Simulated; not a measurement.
## What NaVSe3 (model cell, started as cubic perovskite with V in the octahedra) distorts into

Which phase does NaVSe3 (model cell, started as cubic perovskite with V in the octahedra) fall into along its unstable mode, and how much energy does it gain?

Method: DFT PBE, scalar-relativistic, plane waves, PAW.

The structure was built from a prototype and need not be the compound's stable phase.

## Step 1: The starting structure

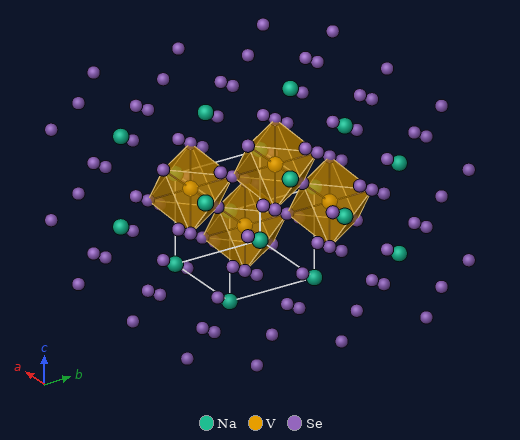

The cell as given, from a free direction (sodium teal, vanadium orange, selenium purple). 2×2×1 cells are drawn. Some periodic images of atoms are drawn too.

Structure file:

```cif
data_structure
_symmetry_space_group_name_H-M 'Pm-3m'
_symmetry_Int_Tables_number 221
_cell_length_a 4.8990
_cell_length_b 4.8990
_cell_length_c 4.8990
_cell_angle_alpha 90.000
_cell_angle_beta 90.000
_cell_angle_gamma 90.000
_cell_volume 117.58
loop_
_atom_site_label
_atom_site_type_symbol
_atom_site_symmetry_multiplicity
_atom_site_Wyckoff_symbol
_atom_site_fract_x
_atom_site_fract_y
_atom_site_fract_z
_atom_site_occupancy
Na1 Na 1 a 0.00000 0.00000 0.00000 1
V1 V 1 b 0.50000 0.50000 0.50000 1
Se1 Se 3 c 0.50000 0.50000 0.00000 1
```

## Step 2: The dispersion

The cell comes from relaxations at this level that are not shown. Stability and thermal properties need the whole zone. Linear response on a 2×2×2 q mesh gives force constants as far as a supercell of that size would.

Contents of input.yaml:

```yaml
crystal:
  lattice:
    - [4.8990130555, 0.0, 0.0]
    - [0.0, 4.8990130555, 0.0]
    - [0.0, 0.0, 4.8990130555]
  atoms:
    - { symbol: Na, position: [0.0, 0.0, 0.0] }
    - { symbol: V, position: [0.5, 0.5, 0.5] }
    - { symbol: Se, position: [0.5, 0.5, 0.0] }
    - { symbol: Se, position: [0.5, 0.0, 0.5] }
    - { symbol: Se, position: [0.0, 0.5, 0.5] }
kpoints:
  mp_grid: { grid: [6, 6, 6] }
hamiltonian:
  xc: pbe
scf:
  occupations: { method: methfessel_paxton, width: 0.15 }
output:
  eigenvalues: true
phonons:
  method: dfpt
  qmesh: [2, 2, 2]
  temperatures: { t_max: 1000, t_step: 50 }
  qpath:
    path:
      - [[0.0, 0.0, 0.0], [0.0, 0.5, 0.0], [0.5, 0.5, 0.0], [0.0, 0.0, 0.0], [0.5, 0.5, 0.5], [0.0, 0.5, 0.0]]
      - [[0.5, 0.5, 0.5], [0.5, 0.5, 0.0]]
    npoints: 10
```

The run is started by

```sh
> dft run input.yaml --threads 8 --pin off --max-ram 14336MiB --backend cpu --events-out ev --progress --plain --runs-dir out
```

Numbers of over 12 decimals in the logs are rounded to 6 here.

What it wrote:

```text
Engine: dft, aarch64-unknown-linux-gnu
Pseudopotentials: kind: paw
Pseudopotential: Na, paw, valence charge 9, recommended cutoff 420 eV (normal), Na.paw
Pseudopotential: V, paw, valence charge 13, recommended cutoff 420 eV (normal), V.paw
Pseudopotential: Se, paw, valence charge 16, recommended cutoff 420 eV (normal), Se.paw
Functional definition: PBE
  parameter kappa = 0.804
  parameter beta = 0.066725
  exchange = pbe_x(kappa = kappa, mu = beta*pi^2/3)
  correlation = pbe_c(beta = beta)
Crystal: 5 atoms, lattice volume = 117.578 Å³
Basis set: ecut = 420 eV, 2325 PW (Γ), exchange–correlation on 72×72×72 points (8 copies of the dense FFT grid, shifted against one another)
Bands: 42, of which v1, the nominal top of the filled ones, is band 35 counted from 1 (34 counted from 0)
Symmetry: 48 space group operations
k-points: 20 of 216
Non-local potential: Na, projectors of the file, l = 0: 3, l = 1: 2, l = 2: 1
Non-local potential: V, projectors of the file, l = 0: 3, l = 1: 2, l = 2: 3, l = 3: 1
Non-local potential: Se, projectors of the file, l = 0: 2, l = 1: 2, l = 2: 3, l = 3: 1
PAW form: soft (Blöchl's): semilocal exchange-correlation on the pseudo side does not see the compensation charge
PAW one-centre angular grid: Na, 110 points (default); XC on 64 Gauss nodes
PAW one-centre angular grid: V, 590 points (default); XC on 64 Gauss nodes
PAW one-centre angular grid: Se, 590 points (default); XC on 64 Gauss nodes
Initial density: superposition of atomic densities (neutral atoms: chi_scale 0, normalization atom), corrected by the library's trained network
Initial wavefunctions: pseudopotential atomic-orbital guess
Functional: x = pbe(κ = 0.804, μ = 0.219515), c = pbe(β = 0.066725)
SCF iter   1: F=—  HF=-20808.359878 eV  |F-HF|=—  |Δ(HF+E_count)|=         —  Δρ=5.90e-3  dr2=7.25e-2  ethr=1.77e-3  ⟨swp⟩=5.7  Hψ=2921  notcnv=0
preconditioner: auto → LDOS  [metal: Δε(μ)=0.007 eV  Ē_g=7.420 eV  σ=0.150 eV  W_gap=0.04  n_scr=26 (ndim 8)  ℏωp=16.8 eV  f_vac=0.121  D(μ)=7.97/eV (n_scr^D=80)  β→1.0]
SCF iter   2: F=—  HF=-20808.357994 eV  |F-HF|=—  |Δ(HF+E_count)|=   1.88e-3  S|Δr|=    0.00e0  Δρ=1.95e-3  dr2=5.30e-3  ethr=1.04e-4  ⟨swp⟩=1.1  Hψ=1003  notcnv=0
SCF iter   3: F=—  HF=-20808.358125 eV  |F-HF|=—  |Δ(HF+E_count)|=   1.31e-4  S|Δr|=    0.00e0  Δρ=8.55e-4  dr2=7.70e-4  ethr=7.57e-6  ⟨swp⟩=2.0  Hψ=1139  notcnv=0
SCF iter   4: F=—  HF=-20808.358057 eV  |F-HF|=—  |Δ(HF+E_count)|=   6.80e-5  S|Δr|=    0.00e0  Δρ=1.27e-4  dr2=2.42e-5  ethr=1.10e-6  ⟨swp⟩=1.5  Hψ=856  notcnv=0
SCF iter   5: F=—  HF=-20808.358059 eV  |F-HF|=—  |Δ(HF+E_count)|=   1.84e-6  S|Δr|=    0.00e0  Δρ=4.98e-5  dr2=4.68e-6  ethr=3.46e-8  ⟨swp⟩=2.0  Hψ=1160  notcnv=0
SCF iter   6: F=—  HF=-20808.358061 eV  |F-HF|=—  |Δ(HF+E_count)|=   2.66e-6  S|Δr|=    0.00e0  Δρ=1.55e-5  dr2=5.92e-7  ethr=6.68e-9  ⟨swp⟩=2.1  Hψ=1476  notcnv=0
SCF iter   7: F=—  HF=-20808.358061 eV  |F-HF|=—  |Δ(HF+E_count)|=   1.02e-7  S|Δr|=    0.00e0  Δρ=3.23e-6  dr2=1.25e-8  ethr=8.45e-10  ⟨swp⟩=2.2  Hψ=1549  notcnv=0
SCF iter   8: F=—  HF=-20808.358061 eV  |F-HF|=—  |Δ(HF+E_count)|=   2.41e-9  S|Δr|=    0.00e0  Δρ=3.46e-6  dr2=2.08e-8  ethr=1.79e-11  ⟨swp⟩=2.0  Hψ=1089  notcnv=0
SCF iter   9: F=—  HF=-20808.358061 eV  |F-HF|=—  |Δ(HF+E_count)|=  9.02e-10  S|Δr|=    0.00e0  Δρ=3.43e-7  dr2=2.28e-10  ethr=1.79e-11  ⟨swp⟩=1.3  Hψ=846  notcnv=0
SCF iter  10: F=-20808.358061 eV  HF=-20808.358061 eV  |F-HF|=7.28e-12  |Δ(HF+E_count)|=    0.00e0  S|Δr|=    0.00e0  Δρ=1.40e-8  dr2=1.57e-13  ethr=1.00e-12  ⟨swp⟩=4.5  Hψ=3588  notcnv=0
SCF 1 converged in 10 iterations: F = -20808.358061 eV  dr2 = 1.57e-13
  greatest PAW one-centre occupation: 1.000 electrons in one spin orbital (limit 2), on the Se atom at site 2 (counted from 0), in its partial waves of l = 2
Initial density: read from a saved state, or passed on in memory by an earlier SCF of this step, an earlier step, the calling program or the single point that the run made first
iter 1 solved again at ethr=2.65e-7 eV; its pass at ethr=3.10e-3 eV (dr2=1.86e-4 eV) is discarded
SCF iter   1: F=—  HF=-20808.358066 eV  |F-HF|=—  |Δ(HF+E_count)|=         —  Δρ=5.83e-7  dr2=1.49e-10  ethr=2.65e-7  ⟨swp⟩=3.0  Hψ=4745  notcnv=0
eigensolver tolerance schedule: the retry pair's looser diagonalisation over-reported the residual by 1244441.38 of it (diagonalisation noise at an unbounded share of the residual, at the tolerance the schedule requests for it); recorded, not acted on — ethr = c·dr2/N_el stays at c = 1.0e-1
preconditioner: auto → LDOS  [metal: Δε(μ)=0.005 eV  Ē_g=7.409 eV  σ=0.150 eV  W_gap=0.03  n_scr=26 (ndim 8)  ℏωp=16.8 eV  f_vac=0.119  D(μ)=8.37/eV (n_scr^D=80)  β→1.0]
SCF iter   2: F=—  HF=-20808.358061 eV  |F-HF|=—  |Δ(HF+E_count)|=   4.23e-6  S|Δr|=    0.00e0  Δρ=5.90e-7  dr2=1.61e-10  ethr=1.00e-12  ⟨swp⟩=3.8  Hψ=2293  notcnv=0
SCF iter   3: F=—  HF=-20808.358061 eV  |F-HF|=—  |Δ(HF+E_count)|=  4.73e-11  S|Δr|=    0.00e0  Δρ=3.08e-7  dr2=3.72e-11  ethr=1.00e-12  ⟨swp⟩=2.0  Hψ=1483  notcnv=0
SCF iter   4: F=—  HF=-20808.358061 eV  |F-HF|=—  |Δ(HF+E_count)|=    0.00e0  S|Δr|=    0.00e0  Δρ=2.27e-7  dr2=2.10e-11  ethr=1.00e-12  ⟨swp⟩=1.0  Hψ=840  notcnv=0
SCF iter   5: F=-20808.358061 eV  HF=-20808.358061 eV  |F-HF|=7.28e-12  |Δ(HF+E_count)|=  3.64e-12  S|Δr|=    0.00e0  Δρ=1.30e-7  dr2=7.31e-12  ethr=1.00e-12  ⟨swp⟩=1.2  Hψ=1790  notcnv=0
SCF 2 converged in 5 iterations: F = -20808.358061 eV  dr2 = 7.31e-12
  greatest PAW one-centre occupation: 1.000 electrons in one spin orbital (limit 2), on the Se atom at site 4 (counted from 0), in its partial waves of l = 2
phonons: the bands overlap, so this run is a metal and interpolates without the dipole-dipole term. If the crystal is really an insulator or semiconductor, its LO-TO splitting is missing
NSCF: frozen V_eff on 20 k-points
WARN: eigensolver did not converge in 2 slots of this pass, the one above among them; of largest residual over every band (k=4): 1 band(s) unlocked (lowest unlocked band 41, counted from 0; max residual 2.67e-4 eV among the unlocked bands, 2.67e-4 eV over every band); of lowest unlocked band (k=4): band 41
NSCF: frozen V_eff on 64 k-points
DFPT response loops at q = (0, 0, 0) (fractional): preconditioner auto → Kerker (q_TF=auto, 2.502 Å⁻¹) (partly filled bands, converged f_vac=0.119); β = 1.00, the filter's whole step (`scf.mixing.beta` (0.50) is not read by the response loops under this deck's `scf.mixing.preconditioner`; to damp them name `kerker` or `kerker_dos`, under which they read `scf.mixing.beta`, and type it under 1.00, their step now; both keys bind the ground state too); Broyden in place of MSR1
NSCF: frozen V_eff on 128 k-points
DFPT response loops at q = (0, 0, -0.5) (fractional): mixed as the last ones told, above
NSCF: frozen V_eff on 128 k-points
DFPT response loops at q = (0, -0.5, -0.5) (fractional): mixed as the last ones told, above
NSCF: frozen V_eff on 128 k-points
DFPT response loops at q = (-0.5, -0.5, -0.5) (fractional): mixed as the last ones told, above
SCF converged after 10 iterations
Stability not checked: this state was not tested for a lower state beside it, because cold or Methfessel-Paxton smearing, or corrected tetrahedra, fill the levels in a way that the test cannot read (fill_not_monotonic; see scf.lower_state_search)
Free energy (F): -20808.358061 eV
Harris-Foulkes:  -20808.358061 eV  (|F-HF|=7.28e-12)
Internal energy: -20808.341253 eV  (E = F + TS)
E sigma→0 (E₀):  -20808.353859 eV
Entropy (-TS):   -0.016808 eV (-3.362 meV/atom)
Fermi energy:    7.540076 eV
Step filling:    the computed levels leave a gap of 0.0032 eV = 0.0 smearing widths at the electron count; against every level under it full and every level over it empty, smearing changes F+E_penalty+E_count by -11.479 meV and its σ→0 estimate by -7.277 meV
--- Per-component energies (eV) ---
  E_band       = -1637.040991
  E_kinetic    = 811.806228
  E_local      = -10477.733814  (includes V_loc(G=0)·N_el)
  E_nonlocal   = -1718.919403
  E_hartree    = 4918.267677
  E_xc         = -481.589583
  E_vxc        = -509.343876  (∫ρ·V_xc dr)
  E_paw        = -7108.908111  (= ΣΔE_a)
  E_vpaw       = 420.616005  (= ΣTr[D̂ρ^β])
  E_aug_tail   = -0.001485  (compensation charges beyond the density's cutoff)
  E_ewald      = -6751.262762
  E_smearing   = -0.016808  (= −TS)
  E_closure    = -0.000000  (closes the sum)
  Σ components = -20808.358061   (vs F -20808.358061, Δ=0.00e0)
--- Band table (eV; the first three rows and the last of 20) ---
  k-point 0: bands = [... 31 lower, 6.4845, 6.6704, 6.6704, 6.6704, 7.3001, 7.3001, 7.3001, 7.7458, ... 3 higher]
  k-point 1: bands = [... 31 lower, 6.2824, 6.3174, 6.6768, 6.9563, 6.9563, 7.6627, 7.6627, 7.7518, ... 3 higher]
  k-point 2: bands = [... 31 lower, 5.2188, 6.0232, 6.6896, 7.0219, 7.0219, 7.7597, 8.1725, 8.1725, ... 3 higher]
  k-point 19: bands = [... 31 lower, 3.7513, 8.0645, 8.0645, 8.0645, 8.1941, 8.1941, 8.1941, 9.7299, ... 3 higher]
--- Phonons (Γ-DFPT): 4 representative perturbations + reference (Σ response iterations 12) ---
  ASR residual: 3.770e-5 → 0.000e0 eV/Å²; symmetrization residual: 6.735e-6 eV/Å²
  ASR residual per site (eV/Å²): 3.77e-5 9.28e-6 1.64e-5 1.64e-5 1.64e-5
  Γ frequencies (cm⁻¹): -143.71 -143.71 -143.71 -26.97 -26.97 -26.97 0.00 0.00 0.00 34.50 34.50 34.50 198.53 198.53 198.53
--- Phonons (arbitrary-q DFPT): 4 irreducible q on the 2×2×2 mesh ---
  q = [0.0000, 0.0000, 0.0000] (star 1, of the zone-centre solve; hermiticity 1.65e-6, symmetrization 1.32e-11): -143.71 -143.71 -143.71 -26.97 -26.97 -26.97 -0.00 0.00 0.00 34.50 34.50 34.50 198.53 198.53 198.53
  q = [0.0000, 0.0000, -0.5000] (star 3, 9 solved perturbations in 504 linear systems a pass and spin channel, the states on 64 of 216 k-point pairs; hermiticity 7.55e-7, symmetrization 2.91e-12): -128.80 -128.80 -11.34 -11.34 31.97 33.17 33.17 40.44 45.11 77.75 77.75 110.09 190.09 190.09 204.56
  q = [0.0000, -0.5000, -0.5000] (star 3, 9 solved perturbations in 504 linear systems a pass and spin channel, the states on 64 of 216 k-point pairs; hermiticity 7.03e-7, symmetrization 2.96e-12): -107.17 -69.47 -61.59 -50.03 -50.03 33.61 45.83 45.83 78.09 78.09 120.90 129.73 129.73 180.91 227.83
  q = [-0.5000, -0.5000, -0.5000] (star 1, 4 solved perturbations in 184 linear systems a pass and spin channel, the states on 64 of 216 k-point pairs; hermiticity 2.88e-7, symmetrization 1.14e-11): -146.43 -146.43 -60.73 -60.73 -60.73 39.29 39.29 39.29 117.06 117.06 117.06 122.19 122.19 122.19 249.25
  sum rule: each row above includes the acoustic sum rule's correction from the zone centre's row sums; it moved no ω² by more than (0.67 cm⁻¹)²
  mesh force constants: q→R imaginary residual 3.98e-18; ASR residual 3.770e-5 → 0.000e0 eV/Å²; symmetrization residual 9.770e-15 eV/Å²
  interpolated dispersion: 62 rows × 15 modes
  density of states and harmonic sums: on the 14×14×14 q-mesh, interpolated from the force constants of a 2×2×2 supercell (no non-analytic term)
  largest difference from the sums on the solved wave vectors: F 5.02e-2 eV, S 7.97e-5 and C_V 2.92e-5 eV/K
  zero-point energy: 0.060153 eV/cell   skipped modes (ω ≤ 0): 655, of them read as no rigid motion or as one in doubt: 652 (5.464e0 modes/cell left out, lowest -146.43 cm⁻¹)   left out of the sums: 3.64e-1 of the cell's modes: C_V's classical limit lies that fraction below 3 k_B per atom; for a crystal, a wire or a layer, F and S can be off by more, and a phonons.interpolated_qmesh denser along its periods is the remedy for the sampling
```

Elapsed: 6.6 min, on 8 threads of Arm Neoverse N1, shared host; peak memory 1.4 GiB; 28 min of CPU time.

This run has no spin polarisation, although V can carry a moment.

This step gave:

- volume per atom: 23.52 Å³
- gap on the k-mesh: 0 eV
- sum-rule residual before enforcement: 3.77e-5 eV/Å²
- lowest frequency on the path: -146.4 cm⁻¹
- point group: m-3m
- highest frequency on the path or at a solved wavevector: 249.6 cm⁻¹
- highest optical mode at the zone centre (no LO-TO term): 198.5 cm⁻¹
- lowest optical zone-centre mode: -143.7 cm⁻¹
- lowest mode on the q mesh (acoustic modes at Γ apart): -146.4 cm⁻¹

Frequencies (cm⁻¹) solved at each irreducible wavevector; negative means imaginary. Frequencies by wavevector, by row:

```
q in reciprocal lattice units  star  mode 1  mode 2  mode 3  mode 4  mode 13  mode 14  mode 15
                        0 0 0     1  -143.7  -143.7  -143.7     -27    198.5    198.5    198.5
                     0 0 -0.5     3  -128.8  -128.8   -11.3   -11.3    190.1    190.1    204.6
                  0 -0.5 -0.5     3  -107.2   -69.5   -61.6     -50    129.7    180.9    227.8
               -0.5 -0.5 -0.5     1  -146.4  -146.4   -60.7   -60.7    122.2    122.2    249.2
```

Interpolated from a 2×2×2 q mesh. The phonon branches at the labelled points (cm⁻¹):

```
    point  branch 1  branch 2  branch 3  branch 4  branch 12  branch 13  branch 14  branch 15
        Γ      -144      -144      -144       -27         34        198        198        198
        X      -129      -129       -11       -11        110        190        190        205
        M      -107       -70       -62       -50        130        130        181        228
        Γ      -144      -144      -144       -27         34        198        198        198
        R      -146      -146       -61       -61        122        122        122        249
        X      -129      -129       -11       -11        110        190        190        205
jump to R      -146      -146       -61       -61        122        122        122        249
        M      -107       -70       -62       -50        130        130        181        228
```

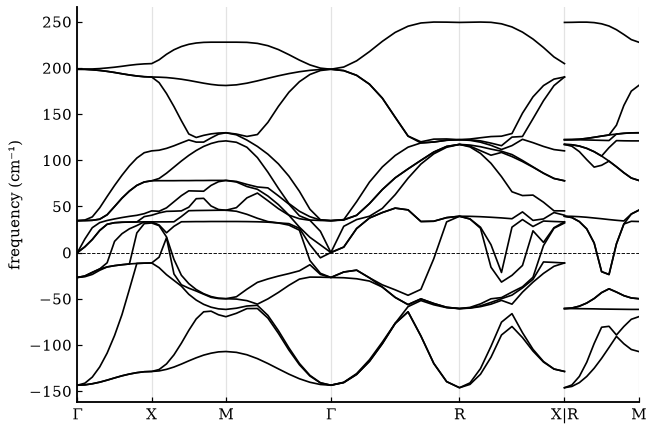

Phonon branches along the path.

Symmetry leaves 4 wavevectors to solve. The lowest mode among them, the acoustic zeros apart, lies at q = (-0.5, -0.5, -0.5) and is imaginary, 146.4i cm⁻¹, so the energy falls along it.

## Step 3: The mode frozen in, largest atomic shift 0 Å

The mode followed lies at Γ with frequency 143.7i cm⁻¹ and is 3-fold degenerate, one of the unstable modes though not the softest. At small amplitude the distorted cell has space group no. 160 by a symmetry search on the positions. The undistorted cell that holds it gives the zero of energy on the same k mesh.

input.yaml, the sections that differ from step 2:

```yaml
output:
  forces: true
  stress: true
  eigenvalues: true
# crystal, kpoints, hamiltonian, scf: as in step 2
# phonons: removed
```

What it wrote:

```text
[...]
Crystal: 5 atoms, lattice volume = 117.578 Å³
Basis set: ecut = 420 eV, 2325 PW (Γ), exchange–correlation on 72×72×72 points (8 copies of the dense FFT grid, shifted against one another)
Bands: 42, of which v1, the nominal top of the filled ones, is band 35 counted from 1 (34 counted from 0)
Symmetry: 48 space group operations
[...]
k-points: 20 of 216
[...]
k-point 0: bands = [... 31 lower, 6.4846, 6.6705, 6.6705, 6.6705, 7.3001, 7.3001, 7.3001, 7.7458, ... 3 higher]
  k-point 1: bands = [... 31 lower, 6.2825, 6.3174, 6.6768, 6.9563, 6.9563, 7.6627, 7.6627, 7.7518, ... 3 higher]
  k-point 2: bands = [... 31 lower, 5.2189, 6.0232, 6.6896, 7.0219, 7.0219, 7.7597, 8.1725, 8.1725, ... 3 higher]
  k-point 19: bands = [... 31 lower, 3.7513, 8.0645, 8.0645, 8.0645, 8.1942, 8.1942, 8.1942, 9.7298, ... 3 higher]
[key lines of the parts left out:]
SCF converged after 7 iterations
Free energy (F): -20808.358061 eV
Fermi energy:    7.540100 eV
P = ⅓ Tr σ = -0.0014 GPa (-0.014 kbar)
```

Elapsed: 1.8 s, on 8 threads; peak memory 0.58 GiB.

This step gave:

```yaml
pressure: -0.001436 GPa
energy_from_the_undistorted_cell: 0 meV/atom
```

The run ends at a pressure of 0.00 GPa.

## Step 4: The mode frozen in, largest atomic shift 0.45 Å

The atoms are moved along the unstable eigenvector, the largest shift by 0.45 Å, with the cell fixed.

input.yaml, the sections that differ from step 3:

```yaml
crystal:
  lattice:
    - [4.8990130555, 0.0, 0.0]
    - [0.0, 4.8990130555, 0.0]
    - [0.0, 0.0, 4.8990130555]
  atoms:
    - { symbol: Na, position: [-0.0009425827, 0.0009425827, 0.0009425827] }
    - { symbol: V, position: [0.5530326452, 0.4469673548, 0.4469673548] }
    - { symbol: Se, position: [0.4823770067, 0.5176229933, -0.0013108366] }
    - { symbol: Se, position: [0.4823770067, -0.0013108366, 0.5176229933] }
    - { symbol: Se, position: [0.0013108366, 0.5176229933, 0.5176229933] }
# kpoints, hamiltonian, scf, output: as in step 3
```

What it wrote:

```text
[...]
Crystal: 5 atoms, lattice volume = 117.578 Å³
Basis set: ecut = 420 eV, 2325 PW (Γ), exchange–correlation on 72×72×72 points (8 copies of the dense FFT grid, shifted against one another)
Bands: 42, of which v1, the nominal top of the filled ones, is band 35 counted from 1 (34 counted from 0)
Symmetry: 6 space group operations
[...]
k-points: 32 of 216 (time reversal used)
[...]
k-point 0: bands = [... 31 lower, 5.8712, 6.0357, 6.0357, 6.5025, 8.2413, 8.2413, 8.6835, 9.1237, ... 3 higher]
  k-point 1: bands = [... 31 lower, 5.7330, 5.8811, 6.1340, 6.4750, 7.8374, 8.3755, 8.6028, 9.1140, ... 3 higher]
  k-point 2: bands = [... 31 lower, 5.4287, 5.6086, 5.8529, 6.4400, 7.9071, 8.6248, 8.6405, 9.0596, ... 3 higher]
  k-point 31: bands = [... 31 lower, 4.3139, 7.7446, 7.9720, 7.9720, 8.0532, 8.1850, 8.1850, 9.9168, ... 3 higher]
[key lines of the parts left out:]
SCF converged after 7 iterations
Free energy (F): -20808.655187 eV
Fermi energy:    7.794819 eV
P = ⅓ Tr σ = 2.3856 GPa (23.856 kbar)
```

Elapsed: 3.5 s, on 8 threads; peak memory 0.55 GiB; 25 s of CPU time.

This step gave:

* pressure: 2.386 GPa
* energy from the undistorted cell: -60.45 meV/atom

The energy, extrapolated to zero smearing, is -60.45 meV/atom against the undistorted cell.

The run ends at a pressure of 2.39 GPa, with forces up to 0.51 eV/Å.

[end of part 1 of 3]

[Logs are printed without paths, hosts, clocks, repeated set-up lines and the standing remarks that a program may print on its own settings, such as how far it seeks lower states.]

[Hosts, paths, dates, database ids (printed as entryN), source tags and the programs' standing remarks are cut or masked in the printed files.]
